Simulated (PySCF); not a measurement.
## Electronic structure of C6H7O3P in real space

The calculation's input:

```
{"job": {"kind": "nmr", "xc": "PBE0", "basis": "pcSseg-1"}, "charge": 0, "multiplicity": 1}
C      3.685610    -0.077486    -0.691059
O      2.272452    -0.082076    -0.612044
C      1.757909     0.057164     0.615783
O      2.413530     0.187106     1.616106
C      0.286417     0.030461     0.562864
O     -0.317139     0.132471     1.756602
C     -1.646852     0.109375     1.638011
C     -2.135847    -0.008026     0.369713
C     -3.588390    -0.041466     0.014703
P     -0.774658    -0.102065    -0.783021
H      4.113990    -0.891480    -0.087604
H      4.095433     0.875875    -0.325204
H      3.935140    -0.216538    -1.749169
H     -2.184892     0.185327     2.583396
H     -3.879840     0.852425    -0.558863
H     -4.218511    -0.081783     0.915260
H     -3.830727    -0.917407    -0.605884
```

Launched as:

```sh
OMP_NUM_THREADS=1 python probes_run.py task.json out
```

Geometry: PBE0-D3(BJ)/def2-SVP.

All numbers below come from PBE0/pcSseg-1, SCF density, gas phase, non-relativistic (PySCF).

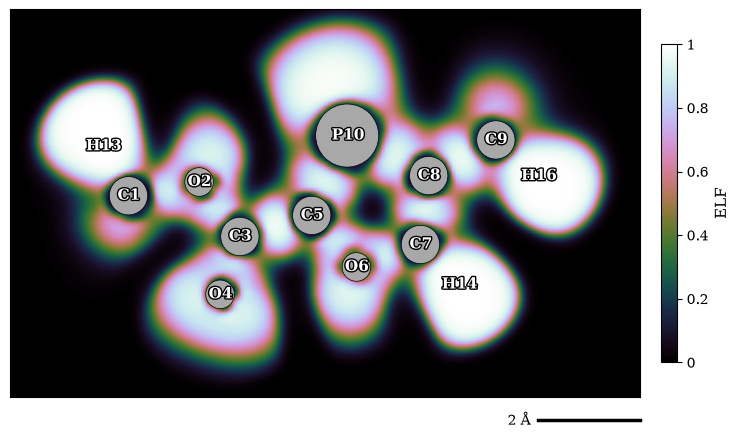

Figure 1. ELF on the plane of atoms C3, C5 and O6. Grey discs cover the atomic cores.

### What does the map show?

Atoms in the plane: C, O, P and H. C–O (1.20 Å): the ELF peaks at about 0.85 between the atoms; a multiple bond. C–C (1.36 Å): the ELF peaks at about 0.95 between the atoms (a covalent bond). C–P (1.72 Å): the ELF peaks at about 0.95 between the atoms (localised, covalent bonding). C–H (1.09 Å): the ELF climbs to about 1 towards the hydrogen, as it does in any bond to H (a covalent bond by its length). C–O (1.34 Å): the ELF peaks at about 0.90 between the atoms (a shared but strongly polarised pair). The ELF also peaks beside O4, O6, O2 and P10, away from the bonds: lone-pair regions.

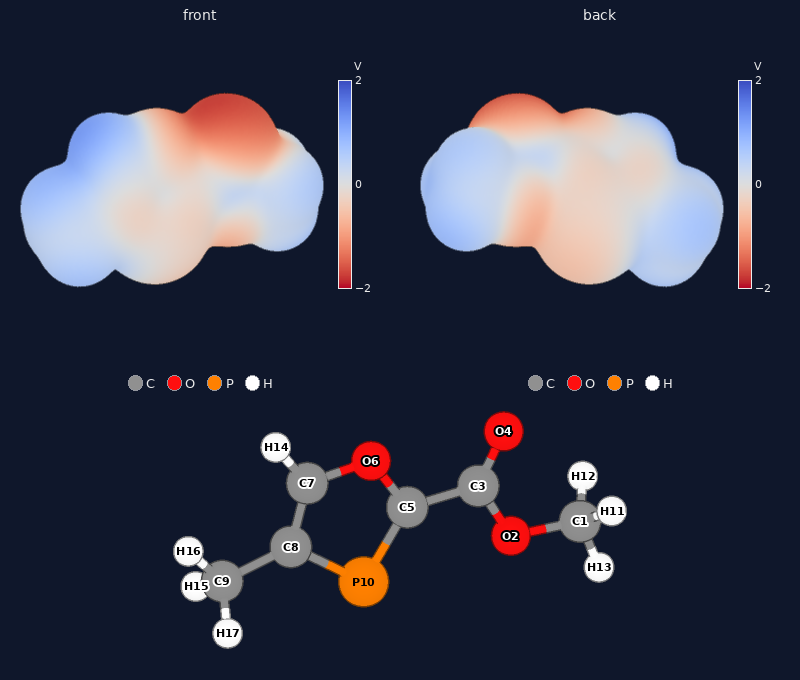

Figure 2. The molecular electrostatic potential painted on the density surface at 0.001 e/bohr³, seen from the front and from behind; the colour scale runs from red (negative) to blue (positive). The bare structure is drawn below in the same view.

### Where is the surface potential most negative and most positive?

The most negative region (about −1.7 V) lies over O4, the most positive (about +1.1 V) over H14. O4 is a likely acceptor of a hydrogen bond.

### What dipole moment does the calculation give?

Its dipole moment is 2.15 D.

The PBE0/pcSseg-1 NMR shielding run behind this (17 atoms in its input) needed 42 s of wall time on one thread of Arm Neoverse V2, with a peak memory of 0.97 GiB. The host was shared, so the time is rough.
